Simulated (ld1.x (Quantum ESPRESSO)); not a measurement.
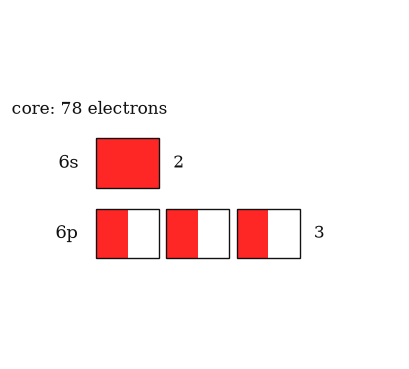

*The valence shells of the reference configuration: a box for each of the 2l + 1 orbitals, shaded by the share of the shell that is filled, with the electron count at the right. The shells are those of the unaltered input.*

# Bi: pseudopotential generation

- system: bismuth (Bi, Z = 83), core [Xe] 4f14 5d10, reference valence 6s2 6p3, valence charge 5. (This line and the method describe the unaltered input from which the odd one was made.)
- method: TM potential, PBE, fully relativistic, made with ld1.x (Quantum ESPRESSO) 7.5

### Input file
```
 &input
   title='Bi', zed=83., rel=2, dft='PBE', iswitch=3,
   config='[Xe] 4f14 5d10 6s2 6p3', rel_dist='average',
   nld=3, rlderiv=2.70, eminld=-3.0, emaxld=5.0, deld=0.02
 /
 &inputp
   pseudotype=2, tm=.false., lloc=-1, rcloc=2.15,
   nlcc=.false.,
   file_pseudopw='Bi.UPF', file_wfcaegen='ae.wfc', file_wfcncgen='nc.wfc', file_beta='beta', file_chi='chi'
 /
2
6S  1  0   2.00   0.00  1.45  1.45  0.0
6P  2  1   3.00   0.00  2.50  2.50  0.0
 &test
   configts(1)='6s2 6p3'
 /
```

Hardware: 1 CPU thread, shared host.

Command:
```bash
ld1.x < Bi.in > Bi.out
```

### The program's output
```
     Program LD1 v.7.5
     --------------------------- All-electron run ----------------------------

     Bi
     dirac relativistic calculation

     atomic number is 83.00
     dft =PBE   lsd =0 sic =0 latt =0  beta=0.20 tr2=1.0E-14
     Exchange-correlation= PBE
                           (   1   4   3   4   0   0   0)
     mesh =1283 r(mesh) = 100.09897 a.u. xmin = -7.00 dx = 0.01250
     1 Ry =  13.60569312 eV, c = 137.03599908

     n l j   nl                  e(Ry)          e(Ha)          e(eV)
     Spin orbit split results
     1 0 0.5 1S 1( 2.00)     -6653.2749     -3326.6374    -90522.4159
     2 0 0.5 2S 1( 2.00)     -1194.2912      -597.1456    -16249.1596
     2 1 0.5 2P 1( 2.00)     -1147.2641      -573.6321    -15609.3238
     2 1 1.5 2P 1( 4.00)      -976.7325      -488.3663    -13289.1227
     3 0 0.5 3S 1( 2.00)      -288.2370      -144.1185     -3921.6640
     3 1 0.5 3P 1( 2.00)      -267.0313      -133.5156     -3633.1456
     3 1 1.5 3P 1( 4.00)      -228.8476      -114.4238     -3113.6298
     4 0 0.5 4S 1( 2.00)       -66.1485       -33.0743      -899.9965
     4 1 0.5 4P 1( 2.00)       -56.9338       -28.4669      -774.6231
     4 1 1.5 4P 1( 4.00)       -47.5242       -23.7621      -646.5991
     3 2 1.5 3D 1( 4.00)      -194.1892       -97.0946     -2642.0787
     3 2 2.5 3D 1( 6.00)      -186.0967       -93.0483     -2531.9745
     5 0 0.5 5S 1( 2.00)       -11.5544        -5.7772      -157.2051
     5 1 0.5 5P 1( 2.00)        -8.3633        -4.1816      -113.7881
     5 1 1.5 5P 1( 4.00)        -6.5520        -3.2760       -89.1448
     4 2 1.5 4D 1( 4.00)       -32.5632       -16.2816      -443.0454
     4 2 2.5 4D 1( 6.00)       -30.8075       -15.4038      -419.1578
     4 3 2.5 4F 1( 6.00)       -11.3949        -5.6974      -155.0352
     4 3 3.5 4F 1( 8.00)       -10.9914        -5.4957      -149.5455
     5 2 1.5 5D 1( 4.00)        -2.1122        -1.0561       -28.7383
     5 2 2.5 5D 1( 6.00)        -1.8920        -0.9460       -25.7422
     6 0 0.5 6S 1( 2.00)        -1.0581        -0.5290       -14.3956
     6 1 0.5 6P 1( 1.00)        -0.4401        -0.2200        -5.9877
     6 1 1.5 6P 1( 2.00)        -0.2989        -0.1495        -4.0669
     Averaged results
     1 0     1S 1( 2.00)     -6653.2749     -3326.6374    -90522.4159
     2 0     2S 1( 2.00)     -1194.2912      -597.1456    -16249.1596
     2 1     2P 1( 6.00)     -1033.5764      -516.7882    -14062.5230
     3 0     3S 1( 2.00)      -288.2370      -144.1185     -3921.6640
     3 1     3P 1( 6.00)      -241.5755      -120.7877     -3286.8017
     4 0     4S 1( 2.00)       -66.1485       -33.0743      -899.9965
     4 1     4P 1( 6.00)       -50.6607       -25.3303      -689.2738
     3 2     3D 1(10.00)      -189.3337       -94.6668     -2576.0161
     5 0     5S 1( 2.00)       -11.5544        -5.7772      -157.2051
     5 1     5P 1( 6.00)        -7.1558        -3.5779       -97.3592
     4 2     4D 1(10.00)       -31.5098       -15.7549      -428.7128
     4 3     4F 1(14.00)       -11.1643        -5.5822      -151.8982
     5 2     5D 1(10.00)        -1.9801        -0.9900       -26.9406
     6 0     6S 1( 2.00)        -1.0581        -0.5290       -14.3956
     6 1     6P 1( 3.00)        -0.3460        -0.1730        -4.7072

     final scf error:  3.4E-15 reached in  26 iterations

     Etot =  -43162.936804 Ry,  -21581.468402 Ha, -587261.672437 eV

     Ekin =   50495.709085 Ry,   25247.854543 Ha,  687029.121845 eV
     Encl = -109458.045722 Ry,  -54729.022861 Ha,-1489252.579932 eV
     Eh   =   16596.651679 Ry,    8298.325839 Ha,  225808.949611 eV
     Exc  =    -797.251846 Ry,    -398.625923 Ha,  -10847.163960 eV

     normalization and overlap integrals

     s(1S/1S) =  1.000000  <r> =   0.0158  <r2> =    0.0003  r(max) =   0.0096
     s(2S/2S) =  1.000000  <r> =   0.0658  <r2> =    0.0052  r(max) =   0.0561
     s(2P/2P) =  1.000000  <r> =   0.0539  <r2> =    0.0036  r(max) =   0.0415
     s(2P/2P) =  1.000000  <r> =   0.0629  <r2> =    0.0048  r(max) =   0.0489
     s(3S/3S) =  1.000000  <r> =   0.1710  <r2> =    0.0336  r(max) =   0.1582
     s(3P/3P) =  1.000000  <r> =   0.1615  <r2> =    0.0305  r(max) =   0.1486
     s(3P/3P) =  1.000000  <r> =   0.1780  <r2> =    0.0368  r(max) =   0.1643
     s(4S/4S) =  1.000000  <r> =   0.3768  <r2> =    0.1605  r(max) =   0.3565
     s(4P/4P) =  1.000000  <r> =   0.3777  <r2> =    0.1625  r(max) =   0.3521
     s(4P/4P) =  1.000000  <r> =   0.4124  <r2> =    0.1933  r(max) =   0.3843
     s(3D/3D) =  1.000000  <r> =   0.1545  <r2> =    0.0280  r(max) =   0.1279
     s(3D/3D) =  1.000000  <r> =   0.1595  <r2> =    0.0297  r(max) =   0.1312
     s(5S/5S) =  1.000000  <r> =   0.8317  <r2> =    0.7749  r(max) =   0.7739
     s(5P/5P) =  1.000000  <r> =   0.8855  <r2> =    0.8837  r(max) =   0.8034
     s(5P/5P) =  1.000000  <r> =   0.9751  <r2> =    1.0721  r(max) =   0.8879
     s(4D/4D) =  1.000000  <r> =   0.4161  <r2> =    0.2000  r(max) =   0.3748
     s(4D/4D) =  1.000000  <r> =   0.4271  <r2> =    0.2105  r(max) =   0.3843
     s(4F/4F) =  1.000000  <r> =   0.4381  <r2> =    0.2291  r(max) =   0.3391
     s(4F/4F) =  1.000000  <r> =   0.4442  <r2> =    0.2356  r(max) =   0.3434
     s(5D/5D) =  1.000000  <r> =   1.2108  <r2> =    1.6970  r(max) =   1.0188
     s(5D/5D) =  1.000000  <r> =   1.2548  <r2> =    1.8260  r(max) =   1.0446
     s(6S/6S) =  1.000000  <r> =   2.1764  <r2> =    5.3674  r(max) =   1.8798
     s(6P/6P) =  1.000000  <r> =   2.7510  <r2> =    8.7588  r(max) =   2.2393
     s(6P/6P) =  1.000000  <r> =   3.2038  <r2> =   11.9475  r(max) =   2.5694

     ------------------------ End of All-electron run ------------------------

     --------------------- Generating NC pseudopotential ---------------------

      Generating local potential from pseudized AE potential:
      Matching radius rcloc =   2.1500

      Local pseudo, rcloc= 2.130 Estimated cut-off energy=     5.53 Ry

     Fully relativistic calculation: |psi|^2

     Wfc 6S LC norm =  0.99988431 SC norm =  0.00011383 missing  0.00000186

     Wfc 6P LC norm =  0.99993028 SC norm =  0.00006945 missing  0.00000027

     Wfc 6P LC norm =  0.99994985 SC norm =  0.00004562 missing  0.00000453
     Message from routine compute phi:
     negative determinant

      ld=   1.154053 f2ae  2.513089 faenor  0.139520
           0        1284        1283   100.09896956411470

 %%%%%%%%%%%%%%%%%%%%%%%%%%%%%%%%%%%%%%%%%%%%%%%%%%%%%%%%%%%%%%%%%%%%%%%%%%%%%%
     Error in routine compute_chi (1):
     n is too large
 %%%%%%%%%%%%%%%%%%%%%%%%%%%%%%%%%%%%%%%%%%%%%%%%%%%%%%%%%%%%%%%%%%%%%%%%%%%%%%

     stopping ...
```

### Outcome

| quantity | value |
| --- | --- |
| outcome | ended with an error |

### Diagnosis

This input holds a deliberate fault: tm switched. The generator stopped with the message “compute_chi: n is too large”. In words: the routine that builds χ = (ε − T − V_loc)φ ran off the radial mesh.

Timing: the calculation behind this lasted 0.2 s of wall time on one thread (processor not recorded).
